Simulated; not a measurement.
# Nb2N: single-point calculation

The run: single-point calculation of Nb2N (slab, 6 atoms in the cell). Method and program: DFT PBE+D3(BJ), scalar-relativistic, plane waves, PAW, PAW set soft_1, no spin polarisation.

Figures and captions count atoms from 1; the log counts them from 0 in places.

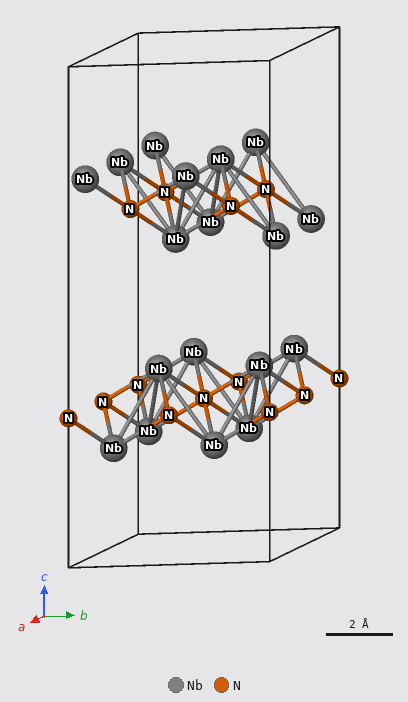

*The structure as given in the input (ball-and-stick view of the 2 × 2 repeat of the cell, with the vacuum cut short, seen slightly off an axis).*

## Input file
```yaml
crystal:
  lattice:
    - [3.1149508386, 0.0, 0.0]
    - [-1.5574754193, 2.6976265578, 0.0]
    - [0.0, 0.0, 22.0289402058]
  atoms:
    - { symbol: Nb, position: [0.3333333333, 0.6666666667, 0.3070719717] }
    - { symbol: Nb, position: [0.6666666667, 0.3333333333, 0.2042767359] }
    - { symbol: "N", position: [0.0, 0.0, 0.2556743538] }
    - { symbol: Nb, position: [0.0, 1.1666666667, 0.5914465283] }
    - { symbol: Nb, position: [0.3333333333, 0.8333333333, 0.4886512925] }
    - { symbol: "N", position: [-0.3333333333, 0.5, 0.5400489104] }
basis:
  ecutwfc: 420
kpoints:
  mp_grid: { grid: [12, 12, 1] }
hamiltonian:
  xc: pbe
  pseudopotentials: { kind: paw, paw: { folder: soft_1 } }
  dispersion: d3bj
scf:
  occupations: { method: gaussian, width: 0.1 }
output:
  forces: true
  eigenvalues: true
efield:
  axis: 3
  dipole_correction: true
  ramp_width: 0.04
```

Launch command:
```bash
dft run input.yaml --threads 1 --pin off --max-ram 3072MiB --backend cpu --events-out ev --progress --plain --runs-dir out
```

## Output
```
Engine: dft, aarch64-unknown-linux-gnu
Pseudopotentials: kind: paw
Pseudopotential: Nb, paw, valence charge 13, recommended cutoff 420 eV (normal), [file]
Pseudopotential: N, paw, valence charge 5, recommended cutoff 420 eV (normal), [file]
Functional definition: PBE
  parameter kappa = 0.804
  parameter beta = 0.06672455060314922
  exchange = pbe_x(kappa = kappa, mu = beta*pi^2/3)
  correlation = pbe_c(beta = beta)
Crystal: 6 atoms, lattice volume = 185.109 Å³
Basis set: ecut = 420 eV, 3577 PW (Γ), exchange–correlation on 48×48×300 points (8 copies of the dense FFT grid, shifted against one another)
Bands: 38, of which v1, the nominal top of the filled ones, is band 31 counted from 1 (30 counted from 0)
Symmetry: 1 space group operations
k-points: 74 of 144 (time reversal used)
Non-local potential: Nb, projectors of the file, l = 0: 3, l = 1: 2, l = 2: 2, l = 3: 1
Non-local potential: N, projectors of the file, l = 0: 2, l = 1: 2, l = 2: 1
PAW form: soft (Blöchl's): semilocal exchange-correlation on the pseudo side does not see the compensation charge
PAW one-centre angular grid: Nb, 590 points (default); XC on 64 Gauss nodes
PAW one-centre angular grid: N, 110 points (default); XC on 64 Gauss nodes
Initial density: superposition of atomic densities (neutral atoms: chi_scale 0, normalization atom)
Initial wavefunctions: pseudopotential atomic-orbital guess
Functional: x = pbe(κ = 0.804, μ = 0.2195149727645171), c = pbe(β = 0.06672455060314922)
SCF iter   1: F=—  HF=-18988.318548 eV  |F-HF|=—  |Δ(HF+E_count)|=         —  Δρ=1.11e-1  dr2=3.88e1  ethr=3.10e-3  p=0.000 e·Å  D=5.14e-7 V/Å  ΔV_dip=-0.00 eV  dr2_dipole=8.21e-8  V_vac-E_F(+/−)=5.75/5.75 eV  ⟨swp⟩=7.7  Hψ=14015  notcnv=0
efield: sawtooth ramp at fractional position 0.8779 (placed from the atoms, in the widest stretch of the axis that holds none; the zero of the levels goes with the place), width 0.0400; the density the first Hamiltonian is built on has a dipole p = 0.000 e·Å; the dipole correction subtracts the counter field D = 5.14e-7 V/Å, which shifts the + side's vacuum level by -0.00 eV against the − side's; the planar-averaged density in the ramp window peaks in size at 3.3e-6 e/Å³
preconditioner: auto → LDOS  [metal: Δε(μ)=0.009 eV  Ē_g=6.592 eV  σ=0.100 eV  W_gap=0.05  n_scr=14 (ndim 8)  ℏωp=13.9 eV  f_vac=0.425  D(μ)=6.38/eV (n_scr^D=58)  β→1.0]
SCF iter   2: F=—  HF=-18979.746032 eV  |F-HF|=—  |Δ(HF+E_count)|=    8.57e0  Δρ=3.72e-2  dr2=5.51e0  ethr=3.10e-3  p=0.000 e·Å  D=1.25e-4 V/Å  ΔV_dip=-0.00 eV  dr2_dipole=2.71e-3  V_vac-E_F(+/−)=5.09/5.09 eV  ⟨swp⟩=4.4  Hψ=7804  notcnv=0  defer=88
SCF iter   3: F=—  HF=-18979.713886 eV  |F-HF|=—  |Δ(HF+E_count)|=   3.21e-2  Δρ=1.93e-2  dr2=1.84e0  ethr=3.10e-3  p=0.001 e·Å  D=1.37e-3 V/Å  ΔV_dip=-0.03 eV  dr2_dipole=3.48e-6  V_vac-E_F(+/−)=4.44/4.47 eV  ⟨swp⟩=3.3  Hψ=5929  notcnv=0  defer=89
SCF iter   4: F=—  HF=-18979.493213 eV  |F-HF|=—  |Δ(HF+E_count)|=   2.21e-1  Δρ=3.49e-3  dr2=7.05e-2  ethr=2.97e-3  p=-0.000 e·Å  D=-2.42e-6 V/Å  ΔV_dip=0.00 eV  dr2_dipole=5.67e-5  V_vac-E_F(+/−)=4.52/4.52 eV  ⟨swp⟩=2.1  Hψ=4748  notcnv=0  defer=92
SCF iter   5: F=—  HF=-18979.486452 eV  |F-HF|=—  |Δ(HF+E_count)|=   6.76e-3  Δρ=1.45e-3  dr2=4.91e-3  ethr=1.14e-4  p=0.000 e·Å  D=1.88e-4 V/Å  ΔV_dip=-0.00 eV  dr2_dipole=3.98e-6  V_vac-E_F(+/−)=4.62/4.62 eV  ⟨swp⟩=3.1  Hψ=5817  notcnv=0  defer=92
SCF iter   6: F=—  HF=-18979.486256 eV  |F-HF|=—  |Δ(HF+E_count)|=   1.95e-4  Δρ=2.93e-4  dr2=1.42e-4  ethr=7.92e-6  p=0.000 e·Å  D=4.01e-5 V/Å  ΔV_dip=-0.00 eV  dr2_dipole=2.23e-9  V_vac-E_F(+/−)=4.59/4.59 eV  ⟨swp⟩=2.1  Hψ=4355  notcnv=0  defer=92
SCF iter   7: F=—  HF=-18979.486332 eV  |F-HF|=—  |Δ(HF+E_count)|=   7.54e-5  Δρ=7.86e-5  dr2=2.17e-5  ethr=2.28e-7  p=0.000 e·Å  D=9.99e-6 V/Å  ΔV_dip=-0.00 eV  dr2_dipole=5.50e-9  V_vac-E_F(+/−)=4.58/4.58 eV  ⟨swp⟩=2.2  Hψ=4913  notcnv=0  defer=92
SCF iter   8: F=—  HF=-18979.486174 eV  |F-HF|=—  |Δ(HF+E_count)|=   1.57e-4  Δρ=1.79e-5  dr2=1.27e-6  ethr=3.50e-8  p=0.000 e·Å  D=9.32e-7 V/Å  ΔV_dip=-0.00 eV  dr2_dipole=9.89e-10  V_vac-E_F(+/−)=4.58/4.58 eV  ⟨swp⟩=2.9  Hψ=5235  notcnv=0  defer=92
SCF iter   9: F=-18979.486175 eV  HF=-18979.486175 eV  |F-HF|=4.40e-9  |Δ(HF+E_count)|=   3.36e-7  Δρ=5.57e-6  dr2=5.58e-8  ethr=1.61e-10  p=0.000 e·Å  D=4.56e-7 V/Å  ΔV_dip=-0.00 eV  dr2_dipole=1.39e-11  V_vac-E_F(+/−)=4.58/4.58 eV  ⟨swp⟩=13.8  Hψ=17393  notcnv=0
SCF 1 converged in 9 iterations: F = -18979.486175 eV  dr2 = 5.58e-8
  greatest PAW one-centre occupation: 0.998 electrons in one spin orbital (limit 2), on the Nb atom at site 3 (counted from 0), in its partial waves of l = 0
```

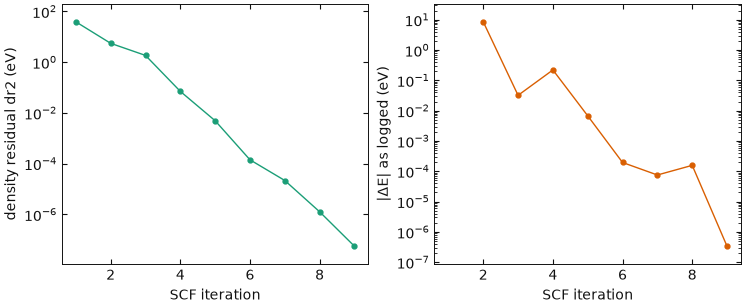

*Convergence of the self-consistent field: density residual dr2 and size of the energy change against the SCF iteration.*

The residual falls at every step.

```
SCF converged after 9 iterations
Free energy (F): -18979.486175 eV
Harris-Foulkes:  -18979.486175 eV  (|F-HF|=4.40e-9)
Internal energy: -18979.467069 eV  (E = F + TS)
E sigma→0 (E₀):  -18979.476622 eV
Entropy (-TS):   -0.019106 eV (-3.184 meV/atom)
Fermi energy:    5.770975 eV
Dipole field:    D = -0.000005 V/Å  (p = -0.000005 e·Å, saw-weighted, corrected)
Work function:   Φ+ = 4.5816 eV   Φ− = 4.5815 eV
Levels:          The Fermi level and band energies are counted from a zero that moves with the ramp; work functions are not
--- Per-component energies (eV) ---
  E_band       = -1010.747083
  E_kinetic    = 1748.158585
  E_local      = -39638.613510  (includes V_loc(G=0)·N_el)
  E_nonlocal   = 447.924464
  E_hartree    = 18945.557252
  E_xc         = -779.161946
  E_vxc        = -949.958664  (∫ρ·V_xc dr)
  E_paw        = -12583.852571  (= ΣΔE_a)
  E_vpaw       = -509.372885  (= ΣTr[D̂ρ^β])
  E_aug_tail   = 0.001901  (compensation charges beyond the density's cutoff)
  E_efield     = 0.000000  (sawtooth field / dipole correction)
  E_vefield    = 0.000000  (∫n·V_field dr)
  E_ewald      = 12882.766661
  E_disp       = -2.247906  (pairwise vdW)
  E_smearing   = -0.019106  (= −TS)
  E_closure    = 0.000000  (closes the sum)
  Σ components = -18979.486175   (vs F -18979.486175, Δ=0.00e0)
--- Forces (eV/Å), atoms counted from 1 ---
  atom   1  Nb     0.04692924    -0.08493500     0.93582430
  atom   2  Nb    -0.00857545     0.01781251    -0.15579515
  atom   3  N      0.01159072    -0.04026637     0.13632474
  atom   4  Nb     0.00857544    -0.01781211     0.15588640
  atom   5  Nb    -0.04692964     0.08493503    -0.93591204
  atom   6  N     -0.01159426     0.04026379    -0.13634166
  max |Σ_I F_I| component: 1.34e-5 eV/Å
--- Band table (eV; the first three rows and the last of 74) ---
  k-point 0: bands = ["-49.8485", "-49.8482", "-49.6884", "-49.6881", "-26.4972", "-26.4916", "-25.5861", "-25.5797", "-25.5753", "-25.5753", "-25.5711", "-25.5710", "-25.4547", "-25.4545", "-25.4513", "-25.4512", "-10.7285", "-10.7237", "-2.0312", "-2.0108", "-0.7420", "-0.7414", "-0.7412", "-0.7402", "3.1854", "4.2823", "4.5266", "4.8108", "4.8110", "4.8169", "4.8188", "5.0644", "5.0748", "6.7100", "6.7240", "6.7271", "6.7384", "7.0518"]
  k-point 1: bands = ["-49.8404", "-49.8402", "-49.6851", "-49.6849", "-26.4849", "-26.4794", "-25.6666", "-25.6639", "-25.5927", "-25.5924", "-25.5523", "-25.5480", "-25.4920", "-25.4915", "-25.4543", "-25.4541", "-10.6963", "-10.6921", "-1.8784", "-1.8592", "-0.8648", "-0.8533", "-0.7073", "-0.7070", "3.3167", "4.3294", "4.3424", "4.5223", "4.7058", "4.9379", "4.9473", "5.1157", "5.1390", "6.0716", "6.2687", "6.6533", "6.6744", "7.2758"]
  k-point 2: bands = ["-49.8180", "-49.8177", "-49.6767", "-49.6765", "-26.4542", "-26.4493", "-25.8213", "-25.8192", "-25.6425", "-25.6422", "-25.6030", "-25.6022", "-25.5439", "-25.5394", "-25.4646", "-25.4644", "-10.6214", "-10.6186", "-1.5183", "-1.4999", "-1.0721", "-1.0498", "-0.6270", "-0.6266", "3.4396", "3.7047", "3.8598", "4.6066", "4.6786", "5.0048", "5.1750", "5.2825", "5.2998", "5.9862", "6.2932", "6.7277", "6.7530", "7.3573"]
  k-point 73: bands = ["-49.7100", "-49.7097", "-49.6571", "-49.6569", "-26.5002", "-26.4997", "-26.3295", "-26.3284", "-25.8201", "-25.8198", "-25.8149", "-25.8120", "-25.6442", "-25.6401", "-25.5342", "-25.5339", "-10.5019", "-10.5016", "-1.6878", "-1.6802", "-0.5054", "-0.5015", "-0.2650", "-0.2644", "2.1336", "2.1391", "5.0184", "5.5055", "5.5650", "5.7446", "6.8360", "6.9793", "7.1339", "7.4836", "7.5080", "7.7106", "7.7379", "7.9230"]
```

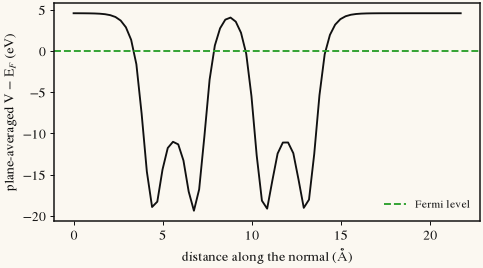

*Plane average of the electrostatic potential energy of an electron across the cell, from the Fermi level.*

The vacuum level lies 4.58 eV above the Fermi level.

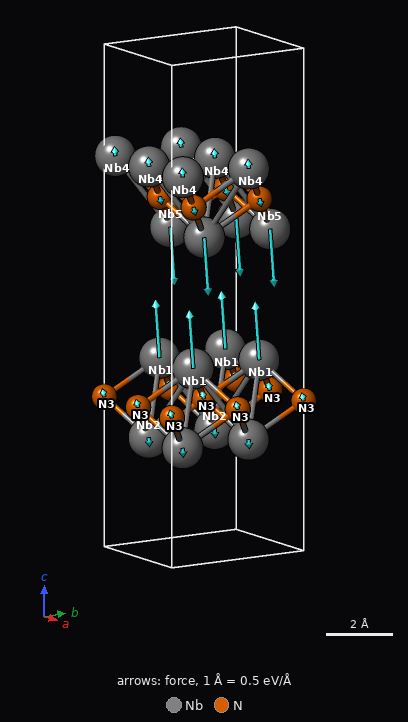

*Forces on the atoms as teal arrows (ball-and-stick view of the 2 × 2 repeat of the cell, with the vacuum cut short, seen slightly off an axis; atoms are numbered from 1 in the order of the input).*

The largest act on Nb1, Nb5 (0.94 eV/Å). The geometry is not a stationary point of this energy.

## Summary

| quantity | value |
| --- | --- |
| outcome | converged |
| electrons treated | 62 |
| free energy | −18979.4862 eV |
| work function, top face | 4.58 eV |
| work function, bottom face | 4.58 eV |
| Fermi energy | 5.771 eV |
| gap on the k-point mesh | none (metallic) |
| work function (upper face) | 4.58 eV |
| largest force (length of the vector) | 0.941 eV/Å |
| hardware | 1 thread of Arm Neoverse N1, 98 GiB of memory available, shared host |
| wall time | 88 s |
| peak memory | 0.6 GiB |
